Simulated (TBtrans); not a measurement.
# Electron transmission: CO in line between two Si chains

The transmission of CO in line between two Si chains, at zero bias (PBEsol in SIESTA and TBtrans, DZP basis). The grey steps count the channels that the perfect lead has open at each energy, the most that could pass. Both spins are treated alike.

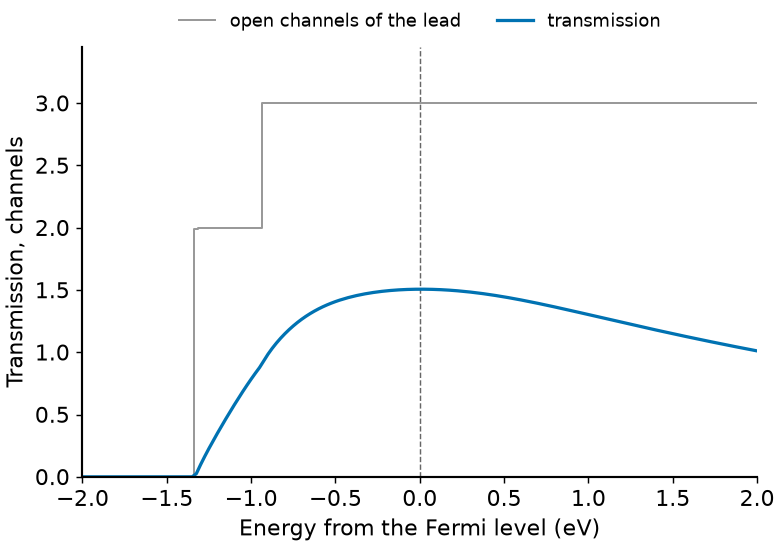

At the Fermi level the lead offers three channels for each spin, of which 1.51 get through. That makes a conductance of 1.51 G₀ (G₀ = 2e²/h). The leads are straight, evenly spaced chains, which a free chain of such atoms needn't be.

Unless a measurement is named, the values are calculated.

The run (TBtrans, transmission, PBEsol, Si12CO, 14 atoms, k-mesh 1×1×2, basis DZP, transverse mesh 1×1) took 1.2 s on 4 MPI ranks of Arm Neoverse V2, shared host. The earlier runs whose files it reads are not counted.
